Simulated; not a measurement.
Al4Cu: single-point calculation

- system: Al4Cu (5 atoms in the cell)
- method: DFT, PBE, plane waves, PAW

The structure was made by a generator, so it may or may not be a known phase.

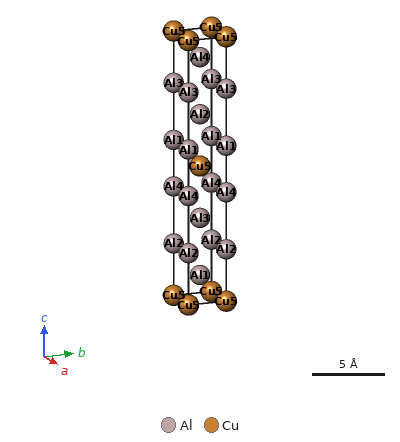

**Figure 1.** The input geometry (spheres-only view of the cell 2 times as large as that of the calculation, set on its symmetry axes, seen slightly off an axis; atoms are numbered from 1 in the order of the input).

What the run reported:

```tsv
quantity	value
outcome	refused by the program
space group (tolerance 0.01 Å)	I4/mmm (139)
hardware	1 thread of Intel Xeon @ 2.70GHz, 189 GiB of memory available, shared host
```

What went wrong:

A setting was made wrong on purpose: too few bands (`scf.n_extra_bands` and `scf.occupations`). Smearing needs empty bands above the Fermi level. The program refused the input: “inconsistent input (scf.n_extra_bands, scf.occupations.method): n_bands = 16 leaves no empty band above the 16 bands per channel that the deck's 31 electrons occupy, and the occupations search for the Fermi level (a smearing at a finite width, or tetrahedra): a level found among occupied bands alone can fill a metal as an insulator …”

Input file:
```yaml
crystal:
  lattice:
    - [-1.4165873325, 1.4165873325, 9.5560024161]
    - [1.4165873325, -1.4165873325, 9.5560024161]
    - [1.4165873325, 1.4165873325, -9.5560024161]
  atoms:
    - { symbol: Al, position: [0.5880247601, 0.5880247601, 0.0] }
    - { symbol: Al, position: [0.1960744104, 0.1960744104, 0.0] }
    - { symbol: Al, position: [0.8039255896, 0.8039255896, 0.0] }
    - { symbol: Al, position: [0.4119752399, 0.4119752399, 0.0] }
    - { symbol: Cu, position: [0.0, 0.0, 0.0] }
basis:
  ecutwfc: 420
kpoints:
  mp_grid: { grid: [18, 18, 18] }
hamiltonian:
  xc: pbe
scf:
  occupations: { method: fermi_dirac, width: 0.3 }
  n_extra_bands: 0
  max_iter: 100
output:
  forces: true
  eigenvalues: true
  stress: true
```

Run as:
```bash
dft run input.yaml --threads 1 --pin off --max-ram 2560MiB --backend cpu --events-out ev --progress --plain --runs-dir out
```

The program's output:
```
Error: inconsistent input (scf.n_extra_bands, scf.occupations.method): n_bands = 16 leaves no empty band above the 16 bands per channel that the deck's 31 electrons occupy, and the occupations search for the Fermi level (a smearing at a finite width, or tetrahedra): a level found among occupied bands alone can fill a metal as an insulator; raise scf.n_extra_bands until at least 17 bands are solved (omitted, it auto-derives to 23) (see scf.n_extra_bands in the input reference)
```

Run time: the run behind this (5 atoms in its input) lasted 0.17 s of wall time on one thread of Intel Xeon at 2.7 GHz. The machine was shared, so the time is rough. The program was a development build.
